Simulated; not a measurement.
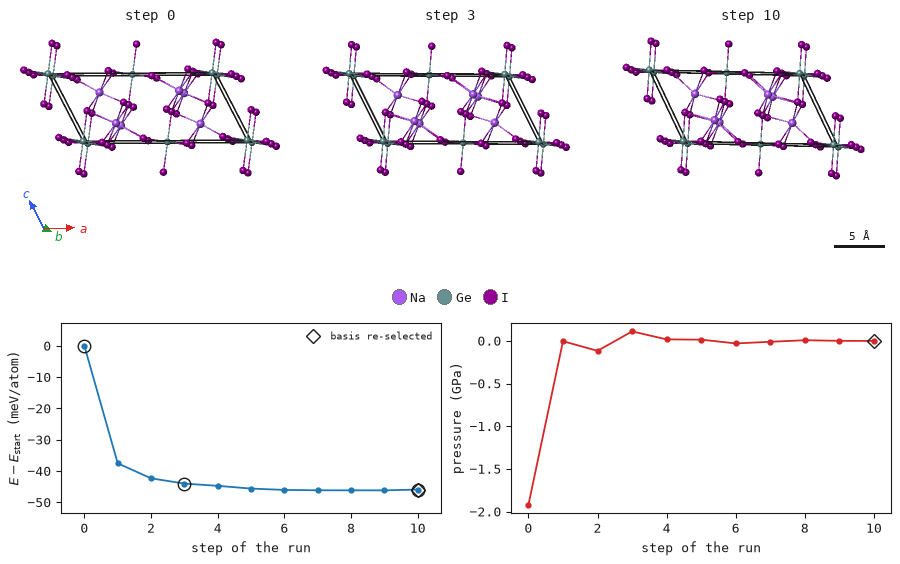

Frames of a relaxation of a crystal of Na$_{2}$GeI$_{4}$ (built on the Ti2NiS4-12 type type), marked on the history of the run. A ball-and-stick model of the conventional cell (2 times the calculation's cell), seen from a free direction. Lengths and directions refer to the drawn axes.

These are results of DFT, PBEsol, plane waves, PAW, not measurements. (plane-wave cutoff 420 eV; k-point mesh 6 × 6 × 4; occupations fermi dirac; smearing width 0.03 eV; no spin polarisation; cell and atoms relaxed; force threshold 0.01 eV/Å; at most 120 steps)

### What happens along the run?

After 9 accepted moves (10 points after the start) the energy has fallen by 45.9 meV per atom. The largest force component goes from 0.49 to 0.00045 eV/Å. The pressure goes from −1.92 to 0.00 GPa. The SCF was repeated once at an unchanged geometry on a basis and grid sized afresh for the cell, which shifted the energy by 0.3 meV per atom at most. The largest moves relative to the cell, 0.38 Å, are those of Na atoms. By element the largest moves are Na 0.38 Å, I 0.30 Å. Ge stays in place. The volume changes by −7.1 %, with a 16.833 → 15.447 Å (−8.2 %), b 4.502 → 4.379 Å (−2.7 %), c 7.786 → 8.085 Å (+3.8 %), β 117.4° → 117.1°. Among the contacts that change: Ge–I 3.122 → 2.940 Å, Ge–I 3.177 → 3.026 Å, I–Na 3.180 → 3.075 Å, I–Na 3.279 → 3.363 Å. Bond angles that change, for instance: I–Na–I 174.2° → 151.9°, I–Na–I 91.2° → 104.9°, I–Na–I 90.0° → 78.1°. The space group stays C2/m (No. 12). Energy changes below include the shifts from bases selected anew. From step 0 to 3: Na atoms move most (0.25 Å), volume −8.3 %, energy −44.0 meV per atom. From step 3 to 10: Na atoms move most (0.16 Å), volume +1.4 %, energy −1.9 meV per atom.

| step | E − E(0), meV/atom | largest force component, eV/Å | pressure, GPa | volume, Å³/atom | note |
| --- | --- | --- | --- | --- | --- |
| 0 | 0.00 | 0.4864 | -1.92 | 37.406 |  |
| 1 | -37.51 | 0.2643 | 0.00 | 34.782 |  |
| 2 | -42.31 | 0.0641 | -0.12 | 34.626 |  |
| 3 | -43.99 | 0.0312 | 0.11 | 34.287 |  |
| 4 | -44.71 | 0.0442 | 0.02 | 34.573 |  |
| 5 | -45.59 | 0.0474 | 0.01 | 34.895 |  |
| 6 | -46.02 | 0.0148 | -0.03 | 34.804 |  |
| 7 | -46.13 | 0.0061 | -0.01 | 34.770 |  |
| 8 | -46.15 | 0.0108 | 0.01 | 34.756 |  |
| 9 | -46.15 | 0.0005 | 0.00 | 34.763 |  |
| 10 | -45.90 | 0.0004 | 0.00 | 34.763 | same geometry, new basis |

Run time: the PBEsol relaxation behind this (7 atoms in its input) took 92 s on 4 threads of Arm Neoverse V2, with a peak memory of 1.1 GiB. Command: `dft run input.yaml --threads 4 --pin off --max-ram 4608MiB --backend cpu --events-out ev --progress --plain --runs-dir out`. The host was shared with other jobs. The program was a development build.
